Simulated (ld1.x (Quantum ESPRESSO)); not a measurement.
# A PAW potential for copper, from input to tests

Do these settings give a usable potential? It is generated, then checked for transferability, scattering, ghosts and hardness.

The numbers are computed with ld1.x (Quantum ESPRESSO) 7.5 (PBEsol, scalar-relativistic, spin-unpolarised reference atom).

**1. The design**

Typed settings, in words:

```
element                 : copper (Cu, Z = 29)
type                    : PAW
frozen core             : [Ne]
valence charge          : 19
reference configuration : 3s2 3p6 3d10 4s1 4p0
partial waves           : 3s (bound): rcut 0.95, rcutus 1.00 bohr; 4s (bound): rcut 0.95, rcutus 1.00 bohr; 3p (bound): rcut 1.05, rcutus 1.25 bohr; 4p (bound, empty): rcut 1.05, rcutus 1.25 bohr; 3d (bound): rcut 1.30, rcutus 1.80 bohr; 3d channel at 0.45 Ry: rcut 1.30, rcutus 1.80 bohr; 4f channel at 0.15 Ry: rcut 1.30, rcutus 1.65 bohr; 4f channel at 1.4 Ry: rcut 1.30, rcutus 1.65 bohr
local potential         : all-electron potential smoothed inside 0.95 bohr (lloc = -2)
core correction         : Bessel-smoothed model core inside 0.75 bohr
augmentation charge     : PSQ, inside the norm-conserving radii
```

An earlier all-electron run gives the scale for the radii.

All-electron outer shells of the reference configuration (PBEsol, scalar-relativistic, ld1.x):

```
shell  level (eV)  outermost node (bohr)  outermost maximum (bohr)
   2s    -1061.45                   0.07                      0.20
   2p     -916.42                      –                      0.16
   3s     -114.40                   0.29                      0.61
   3p      -72.00                   0.26                      0.62
   3d       -5.06                      –                      0.60
   4s       -4.61                   0.89                      2.27
   4p       -0.64                   0.98                      3.56
```

**2. Generation**

Input file Cu.in:

```
 &input
   title='Cu', zed=29., rel=1, dft='PBESOL', iswitch=3,
   config='[Ar] 3d10 4s1 4p0 4f-2',
   nld=4, rlderiv=1.95, eminld=-10.0, emaxld=5.0, deld=0.04
 /
 &inputp
   pseudotype=3, lpaw=.true., tm=.true., lloc=-2, rcloc=0.95,
   nlcc=.true., new_core_ps=.true., rcore=0.75,
   which_augfun='PSQ', rmatch_augfun_nc=.true.,
   file_pseudopw='Cu.UPF', file_wfcaegen='ae.wfc', file_wfcncgen='nc.wfc', file_beta='beta', file_chi='chi', file_wfcusgen='us.wfc'
 /
8
3S  1  0   2.00   0.00  0.95  1.00  0.0
4S  2  0   1.00   0.00  0.95  1.00  0.0
3P  2  1   6.00   0.00  1.05  1.25  0.0
4P  3  1   0.00   0.00  1.05  1.25  0.0
3D  3  2  10.00   0.00  1.30  1.80  0.0
3D  3  2   0.00   0.45  1.30  1.80  0.0
4F  4  3  -2.00   0.15  1.30  1.65  0.0
4F  4  3  -2.00   1.40  1.30  1.65  0.0
 &test
   configts(1)='3s2 3p6 3d10 4s1 4p0'
 /
```

Launch:

```bash
$ ld1.x < Cu.in > Cu.out
```

What the program wrote to Cu.out (without the banner and most projector matrices):

```text
     Program LD1 v.7.5
     --------------------------- All-electron run ----------------------------

     Cu
     scalar relativistic calculation

     atomic number is 29.00
     dft =PBESOL   lsd =0 sic =0 latt =0  beta=0.20 tr2=1.0E-14
     Exchange-correlation= PBESOL
                           (   1   4  10   8   0   0   0)
     mesh =1199 r(mesh) = 100.25372 a.u. xmin = -7.00 dx = 0.01250
     1 Ry =  13.60569312 eV, c = 137.03599908

     n l     nl                  e(Ry)          e(Ha)          e(eV)
     1 0     1S 1( 2.00)      -649.9468      -324.9734     -8842.9766
     2 0     2S 1( 2.00)       -78.0149       -39.0075     -1061.4470
     2 1     2P 1( 6.00)       -67.3559       -33.6780      -916.4237
     3 0     3S 1( 2.00)        -8.4085        -4.2043      -114.4036
     3 1     3P 1( 6.00)        -5.2918        -2.6459       -71.9983
     3 2     3D 1(10.00)        -0.3718        -0.1859        -5.0588
     4 0     4S 1( 1.00)        -0.3387        -0.1693        -4.6077
     4 1     4P 1( 0.00)        -0.0467        -0.0234        -0.6357

     final scf error:  5.4E-16 reached in  26 iterations

     Etot =   -3306.982469 Ry,   -1653.491235 Ha,  -44993.788637 eV

     Ekin =    3355.815935 Ry,    1677.907968 Ha,   45658.201794 eV
     Encl =   -7965.901212 Ry,   -3982.950606 Ha, -108381.607342 eV
     Eh   =    1435.403959 Ry,     717.701980 Ha,   19529.665780 eV
     Exc  =    -132.301152 Ry,     -66.150576 Ha,   -1800.048868 eV

     normalization and overlap integrals

     s(1S/1S) =  1.000000  <r> =   0.0522  <r2> =    0.0037  r(max) =   0.0341
     s(2S/2S) =  1.000000  <r> =   0.2354  <r2> =    0.0654  r(max) =   0.1960
     s(2P/2P) =  1.000000  <r> =   0.2065  <r2> =    0.0523  r(max) =   0.1585
     s(3S/3S) =  1.000000  <r> =   0.7125  <r2> =    0.5874  r(max) =   0.6112
     s(3P/3P) =  1.000000  <r> =   0.7499  <r2> =    0.6661  r(max) =   0.6189
     s(3D/3D) =  1.000000  <r> =   1.0471  <r2> =    1.5726  r(max) =   0.6036
     s(4S/4S) =  1.000000  <r> =   2.9162  <r2> =   10.0616  r(max) =   2.2710
     s(4P/4P) =  1.000000  <r> =   5.1813  <r2> =   33.7497  r(max) =   3.5616

     ------------------------ End of All-electron run ------------------------

     --------------------- Generating PAW atomic setup --------------------

      Generating local potential from pseudized AE potential:
      Matching radius rcloc =   0.9500
      Enforcing V''(0)=0 (lloc=-2)

      Local pseudo, rcloc= 0.959 Estimated cut-off energy=    34.63 Ry

      Computing core charge for nlcc:

       r > 0.76 : true rho core
      Core charge pseudized with two Bessel functions
      Integrated core pseudo-charge :   0.25
      Wfc-us  3S rcutus= 1.008  Estimated cut-off energy=    51.18 Ry
      Wfc-us  4S rcutus= 1.008  Estimated cut-off energy=    96.21 Ry
      Wfc-us  3P rcutus= 1.262  Estimated cut-off energy=    52.96 Ry
      Wfc-us  4P rcutus= 1.262  Estimated cut-off energy=    98.95 Ry
      Wfc-us  3D rcutus= 1.791  Estimated cut-off energy=    36.48 Ry
      Wfc-us  3D rcutus= 1.791  Estimated cut-off energy=    62.33 Ry
      Wfc-us  4F rcutus= 1.661  Estimated cut-off energy=    49.97 Ry
      Wfc-us  4F rcutus= 1.661  Estimated cut-off energy=    50.82 Ry

     Required augmentation: PSQ   radius:    1.800000

     Q pseudized with Bessel functions
     Expected ecutrho=     471.6196 due to l1=  1   l2=  3

     Estimated PAW energy = -483.871071 Ryd

     The PAW screened D coefficients
     4.77040     1.16417     0.00000     0.00000     0.00000     0.00000
     0.00000     0.00000
     1.16417     0.24386     0.00000     0.00000     0.00000     0.00000
     0.00000     0.00000
     0.00000     0.00000    -3.60375    -0.17787     0.00000     0.00000
     0.00000     0.00000
     0.00000     0.00000    -0.17787    -0.15738     0.00000     0.00000
     0.00000     0.00000
     0.00000     0.00000     0.00000     0.00000    -0.93803    -0.50595
     0.00000     0.00000
     0.00000     0.00000     0.00000     0.00000    -0.50595    -0.70754
     0.00000     0.00000
     0.00000     0.00000     0.00000     0.00000     0.00000     0.00000
    -0.00751    -0.00984
     0.00000     0.00000     0.00000     0.00000     0.00000     0.00000
    -0.00984    -0.01122

     The PAW descreened D coefficients (US)
    -2.59211    -0.89910     0.00000     0.00000     0.00000     0.00000
     0.00000     0.00000
    -0.89910    -0.30192     0.00000     0.00000     0.00000     0.00000
     0.00000     0.00000
     0.00000     0.00000     1.51502    -0.51184     0.00000     0.00000
     0.00000     0.00000
     0.00000     0.00000    -0.51184    -0.51257     0.00000     0.00000
     0.00000     0.00000
     0.00000     0.00000     0.00000     0.00000     6.83430     4.16811
     0.00000     0.00000
     0.00000     0.00000     0.00000     0.00000     4.16811     1.75226
     0.00000     0.00000
     0.00000     0.00000     0.00000     0.00000     0.00000     0.00000
    -0.00678    -0.00411
     0.00000     0.00000     0.00000     0.00000     0.00000     0.00000
    -0.00411     0.00048

     ------------------- End of pseudopotential generation -------------------

     [... the all-electron block is printed once more ...]


     Computing logarithmic derivative in   1.94250
     Computing logarithmic derivative in   1.94250
     Computing the partial wave expansion
     R is outside the sphere for l=    0 j= 0.00
     R is outside the sphere for l=    0 j= 0.00
     R is outside the sphere for l=    1 j= 0.00
     R is outside the sphere for l=    1 j= 0.00
     R is outside the sphere for l=    2 j= 0.00
     R is outside the sphere for l=    2 j= 0.00
     R is outside the sphere for l=    3 j= 0.00
     R is outside the sphere for l=    3 j= 0.00

     ---------------------- Testing the pseudopotential ----------------------

     Cu
     scalar relativistic calculation

     atomic number is 29.00   valence charge is 19.00
     dft = SLA  PW   PSX  PSC   lsd =0 sic =0 latt =0  beta=0.20 tr2=1.0E-14
     mesh =1199 r(mesh) = 100.25372 xmin = -7.00 dx = 0.01250

     n l     nl             e AE (Ry)        e PS (Ry)    De AE-PS (Ry)
     1 0     3S   1( 2.00)       -8.40851       -8.40855        0.00004
     2 1     3P   1( 6.00)       -5.29178       -5.29182        0.00004
     3 2     3D   1(10.00)       -0.37181       -0.37186        0.00004
     2 0     4S   1( 1.00)       -0.33866       -0.33867        0.00002
     3 1     4P   1( 0.00)       -0.04672       -0.04676        0.00004

     eps = 1.0E-14  iter =  7

     Etot =   -3306.982469 Ry,   -1653.491235 Ha,  -44993.788637 eV
     Etotps =  -483.871048 Ry,    -241.935524 Ha,   -6583.400996 eV

     Ekin =     438.538587 Ry,     219.269293 Ha,    5966.621434 eV
     Encl =   -1143.342085 Ry,    -571.671042 Ha,  -15555.961538 eV
     Ehrt =     353.233592 Ry,     176.616796 Ha,    4805.987859 eV
     Ecxc =    -132.301143 Ry,     -66.150571 Ha,   -1800.048751 eV
     (Ecc =      -0.313412 Ry,      -0.156706 Ha,      -4.264194 eV)

     ---------------------- End of pseudopotential test ----------------------
```

It took 2.3 s on 1 thread of Neoverse-V1, shared host. This counts the later configuration tests of the new file too.

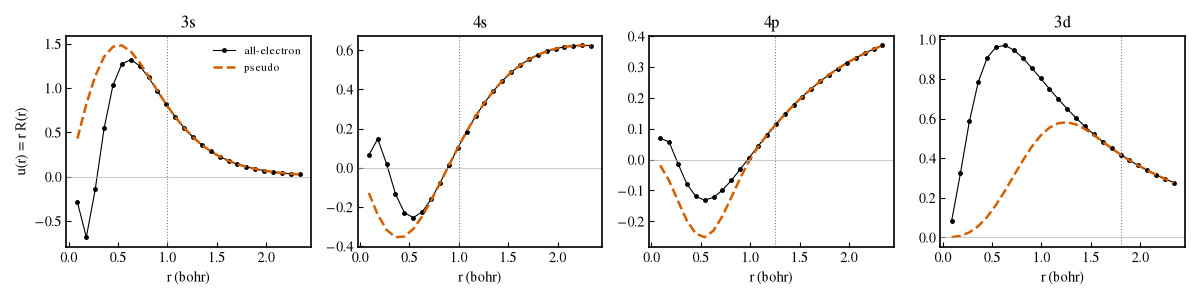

Bound waves of the atom and their pseudo partners (3s, 4s, 4p, 3d), with the matching radii dotted. The curves join 26 sampled radii, too few to resolve the innermost nodes.

**3. Testing the new file in other configurations**

Input file Cu.test.in:

```
 &input
   title='Cu', zed=29., rel=1, dft='PBESOL', iswitch=2,
   config='[Ar] 3d10 4s1 4p0 4f-2'
 /
 &test
   file_pseudo='Cu.UPF', nconf=8,
   configts(1)='3s2 3p6 3d10 4s1 4p0',
   configts(2)='3s2 3p6 3d10 4s0 4p0',
   configts(3)='3s2 3p6 3d9 4s0 4p0',
   configts(4)='3s2 3p6 3d8 4s0 4p0',
   configts(5)='3s2 3p6 3d7 4s0 4p0',
   configts(6)='3s2 3p6 3d9 4s1 4p1',
   configts(7)='3s1 3p6 3d10 4s1 4p0',
   configts(8)='3s2 3p6 3d9 4s1 4p0'
 /
```

Launch:

```bash
$ ld1.x < Cu.test.in > Cu.test.out
```

Cu.test.out, the pseudopotential blocks, each with the warnings that came before it:

```text
     ---------------------- Testing the pseudopotential ----------------------

     Cu
     scalar relativistic calculation

     atomic number is 29.00   valence charge is 19.00
     dft =SLA  PW   PSX  PSC   lsd =0 sic =0 latt =0  beta=0.20 tr2=1.0E-14
     mesh =1199 r(mesh) = 100.25372 xmin = -7.00 dx = 0.01250

     n l     nl             e AE (Ry)        e PS (Ry)    De AE-PS (Ry)
     1 0     3S   1( 2.00)       -8.40851       -8.40855        0.00004
     2 1     3P   1( 6.00)       -5.29178       -5.29182        0.00004
     3 2     3D   1(10.00)       -0.37181       -0.37186        0.00004
     2 0     4S   1( 1.00)       -0.33866       -0.33867        0.00002
     3 1     4P   1( 0.00)       -0.04672       -0.04676        0.00004

     eps = 5.9E-15  iter =  8

     Etot =   -3306.982469 Ry,   -1653.491235 Ha,  -44993.788637 eV
     Etotps =  -483.871047 Ry,    -241.935524 Ha,   -6583.400981 eV

     Ekin =     438.538588 Ry,     219.269294 Ha,    5966.621455 eV
     Encl =   -1143.342085 Ry,    -571.671042 Ha,  -15555.961540 eV
     Ehrt =     353.233592 Ry,     176.616796 Ha,    4805.987855 eV
     Ecxc =    -132.301143 Ry,     -66.150571 Ha,   -1800.048751 eV
     (Ecc =      -0.313412 Ry,      -0.156706 Ha,      -4.264194 eV)

     ---------------------- End of pseudopotential test ----------------------

     ---------------------- Testing the pseudopotential ----------------------

     Cu
     [...]
     n l     nl             e AE (Ry)        e PS (Ry)    De AE-PS (Ry)
     1 0     3S   1( 2.00)       -9.03905       -9.03822       -0.00082
     2 1     3P   1( 6.00)       -5.92482       -5.92414       -0.00068
     3 2     3D   1(10.00)       -1.00265       -1.00223       -0.00042
     2 0     4S   1( 0.00)       -0.86543       -0.86595        0.00052
     3 1     4P   1( 0.00)       -0.46986       -0.47015        0.00029

     eps = 5.1E-15  iter = 13

     Etot =   -3306.386894 Ry,   -1653.193447 Ha,  -44985.685430 eV
     Etotps =  -483.275187 Ry,    -241.637594 Ha,   -6575.293889 eV
     dEtot_ae =       0.595575 Ry
     dEtot_ps =       0.595860 Ry,   Delta E=      -0.000286 Ry

     [...]
     ---------------------- End of pseudopotential test ----------------------

     Warning: n=3, l=2 expected 0 nodes, found 1
     ---------------------- Testing the pseudopotential ----------------------

     Cu
     [...]
     n l     nl             e AE (Ry)        e PS (Ry)    De AE-PS (Ry)
     1 0     3S   1( 2.00)      -10.28562      -10.28672        0.00110
     2 1     3P   1( 6.00)       -7.16131       -7.16222        0.00091
     3 2     3D   1( 9.00)       -2.17590       -2.17660        0.00070
     2 0     4S   1( 0.00)       -1.62772       -1.62727       -0.00045
     3 1     4P   1( 0.00)       -1.11166       -1.11123       -0.00043

     eps = 6.5E-15  iter = 13

     Etot =   -3304.820424 Ry,   -1652.410212 Ha,  -44964.372515 eV
     Etotps =  -481.708906 Ry,    -240.854453 Ha,   -6553.983547 eV
     dEtot_ae =       2.162045 Ry
     dEtot_ps =       2.162141 Ry,   Delta E=      -0.000096 Ry

     [...]
     ---------------------- End of pseudopotential test ----------------------

     ---------------------- Testing the pseudopotential ----------------------

     Cu
     [...]
     n l     nl             e AE (Ry)        e PS (Ry)    De AE-PS (Ry)
     1 0     3S   1( 2.00)      -11.78484      -11.79716        0.01232  !
     2 1     3P   1( 6.00)       -8.64464       -8.65593        0.01129  !
     3 2     3D   1( 8.00)       -3.59268       -3.60246        0.00978  !
     2 0     4S   1( 0.00)       -2.51736       -2.51629       -0.00107
     3 1     4P   1( 0.00)       -1.89446       -1.89345       -0.00101

     eps = 3.4E-15  iter = 13

     Etot =   -3301.954541 Ry,   -1650.977271 Ha,  -44925.380194 eV
     Etotps =  -478.838460 Ry,    -239.419230 Ha,   -6514.929136 eV
     dEtot_ae =       5.027928 Ry
     dEtot_ps =       5.032588 Ry,   Delta E=      -0.004660 Ry

     [...]
     ---------------------- End of pseudopotential test ----------------------

     BEWARE! Errors in PS-KS equations
     Warning: n=1, l=0 expected 0 nodes, found 1
     Warning: n=2, l=0 expected 1 nodes, found 4
     Warning: n=2, l=1 expected 0 nodes, found 1
     ---------------------- Testing the pseudopotential ----------------------

     Cu
     [...]
     n l     nl             e AE (Ry)        e PS (Ry)    De AE-PS (Ry)
     1 0     3S   1( 2.00)      -13.48256      -14.13490        0.65234  !
     2 1     3P   1( 6.00)      -10.32258      -10.32258        0.00000
     3 2     3D   1( 7.00)       -5.21100       -5.21100        0.00000
     2 0     4S   1( 0.00)       -3.51383       -3.51383        0.00000
     3 1     4P   1( 0.00)       -2.79501       -2.79501        0.00000

     eps = 6.9E-20  iter =  4

     Etot =   -3297.568566 Ry,   -1648.784283 Ha,  -44865.705964 eV
     Etotps =  -215.141406 Ry,    -107.570703 Ha,   -2927.147954 eV
     dEtot_ae =       9.413903 Ry
     dEtot_ps =     268.729641 Ry,   Delta E=    -259.315738 Ry

     [...]
     ---------------------- End of pseudopotential test ----------------------

     ---------------------- Testing the pseudopotential ----------------------

     Cu
     [...]
     n l     nl             e AE (Ry)        e PS (Ry)    De AE-PS (Ry)
     1 0     3S   1( 2.00)       -8.95251       -8.95531        0.00280
     2 1     3P   1( 6.00)       -5.82674       -5.82923        0.00249
     3 2     3D   1( 9.00)       -0.85280       -0.85477        0.00197
     2 0     4S   1( 1.00)       -0.52567       -0.52527       -0.00040
     3 1     4P   1( 1.00)       -0.15459       -0.15450       -0.00009

     eps = 7.0E-15  iter = 15

     Etot =   -3306.478046 Ry,   -1653.239023 Ha,  -44986.925617 eV
     Etotps =  -483.365939 Ry,    -241.682969 Ha,   -6576.528627 eV
     dEtot_ae =       0.504423 Ry
     dEtot_ps =       0.505109 Ry,   Delta E=      -0.000686 Ry

     [...]
     ---------------------- End of pseudopotential test ----------------------

     ---------------------- Testing the pseudopotential ----------------------

     Cu
     [...]
     n l     nl             e AE (Ry)        e PS (Ry)    De AE-PS (Ry)
     1 0     3S   1( 1.00)       -9.58236       -9.58736        0.00500
     2 1     3P   1( 6.00)       -6.45491       -6.45955        0.00464
     3 2     3D   1(10.00)       -1.45917       -1.46217        0.00300
     2 0     4S   1( 1.00)       -1.00461       -1.00369       -0.00092
     3 1     4P   1( 0.00)       -0.56201       -0.56156       -0.00045

     eps = 1.0E-14  iter = 12

     Etot =   -3298.019638 Ry,   -1649.009819 Ha,  -44871.843108 eV
     Etotps =  -474.904282 Ry,    -237.452141 Ha,   -6461.401920 eV
     dEtot_ae =       8.962831 Ry
     dEtot_ps =       8.966766 Ry,   Delta E=      -0.003935 Ry

     [...]
     ---------------------- End of pseudopotential test ----------------------

     ---------------------- Testing the pseudopotential ----------------------

     Cu
     [...]
     n l     nl             e AE (Ry)        e PS (Ry)    De AE-PS (Ry)
     1 0     3S   1( 2.00)       -9.48842       -9.49075        0.00233
     2 1     3P   1( 6.00)       -6.36327       -6.36530        0.00203
     3 2     3D   1( 9.00)       -1.38821       -1.38978        0.00157
     2 0     4S   1( 1.00)       -0.99845       -0.99786       -0.00059
     3 1     4P   1( 0.00)       -0.56024       -0.55990       -0.00034

     eps = 5.8E-15  iter = 21

     Etot =   -3306.129453 Ry,   -1653.064727 Ha,  -44982.182763 eV
     Etotps =  -483.017520 Ry,    -241.508760 Ha,   -6571.788145 eV
     dEtot_ae =       0.853016 Ry
     dEtot_ps =       0.853528 Ry,   Delta E=      -0.000512 Ry

     [...]
     ---------------------- End of pseudopotential test ----------------------
```

1 test gave no usable energy difference (3s2 3p6 3d7 4s0 4p0).

Excitation and ionisation energies from 3s2 3p6 3d10 4s1 4p0, with the error of the potential. A star marks tests that logged a warning.

```tsv
valence configuration	charge	ΔE all-electron (eV)	error AE − PS (meV)
3s2 3p6 3d10 4s0 4p0	+1	8.103	-3.9
3s2 3p6 3d9 4s0 4p0 *	+2	29.416	-1.3
3s2 3p6 3d8 4s0 4p0	+3	68.408	-63
3s2 3p6 3d9 4s1 4p1	0	6.863	-9.3
3s1 3p6 3d10 4s1 4p0	+1	121.946	-54
3s2 3p6 3d9 4s1 4p0	+1	11.606	-7.0
```

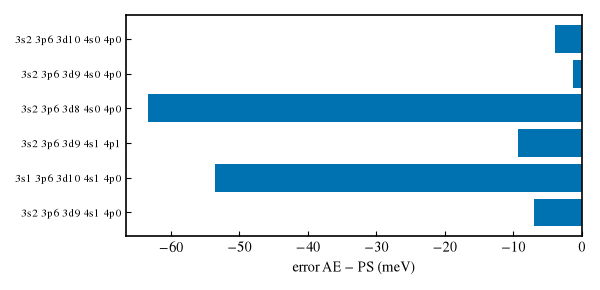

Error of the potential in each test configuration.

**4. Scattering by logarithmic derivatives**

Taken from the files of the generation run. The phase is arctan(r·u′/u) with u = r·R, unwrapped, with energies in Ry. A pole is an energy at which the radial function vanishes at the test radius. The pseudo phase is shifted by a multiple of π to meet the all-electron one at the reference energy. Levels narrower than the energy grid can be missing from the poles. Left out: f, where the overlap operator is not positive , so their phases aren't trusted. The last column is the largest difference on the grid between −1 and +1 Ry.

```tsv
channel	radius (bohr)	reference (Ry)	poles AE	poles PS	window around the reference with phases within 0.05 rad (Ry)	largest difference near zero (rad)
s	1.94	-0.34	-8.37, 4.51	-8.37, 4.48	the whole range	0.000
p	1.94	-0.05	-5.21	-5.21	the whole range	0.000
d	1.94	-0.37	-0.01	-0.01	below 2.9	0.001
```

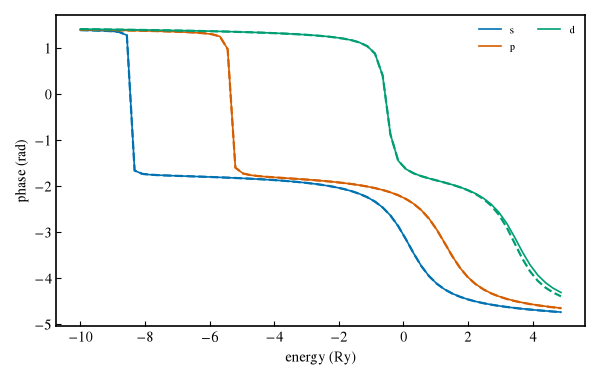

Phases by channel: all-electron solid, pseudo dashed.

**5. Plane-wave convergence, by spherical Bessel functions**

A separate test, outside the generator: the pseudo-atom's Hamiltonian at the reference potential is diagonalised in spherical Bessel functions j_l(qr) that vanish at 20 bohr, with q² up to the cutoff.

No cutoffs are read. The overlap operator is not positive in f (lowest eigenvalue -2.545), so the test is not defined there. The ghost test is not conclusive.

**6. Results**

| quantity | value |
| --- | --- |
| cutoffs | not determined |
| bound ghosts | not determined |
| largest test error (AE − PS) | -63 meV, for 3s2 3p6 3d8 4s0 4p0 (1 test unsolved) |
| largest phase difference near zero energy, channels read | 0.001 rad |
| lowest eigenvalue of the overlap (Bessel basis) | -2.545 (f) |
| density cutoff estimated by the generator | 472 Ry |

**Reading.** The overlap operator is not positive definite in f, so a plane-wave run would break down once the basis is large enough. The worst unpolarised test, 3s2 3p6 3d8 4s0 4p0, is off by 63 meV on 68.4 eV; by total energies transferability rates as fair where solved. That test lies far up in energy; among those under 40 eV, nearer to bonding, the largest error is 9.3 meV. Of the tests 1 gave no usable energy difference, which is a warning in itself. No cutoffs are read. Ghosts could not be judged. Near zero energy the phases of the channels with partial waves that could be evaluated agree within 0.001 rad. All of this concerns the isolated atom, not yet a solid.
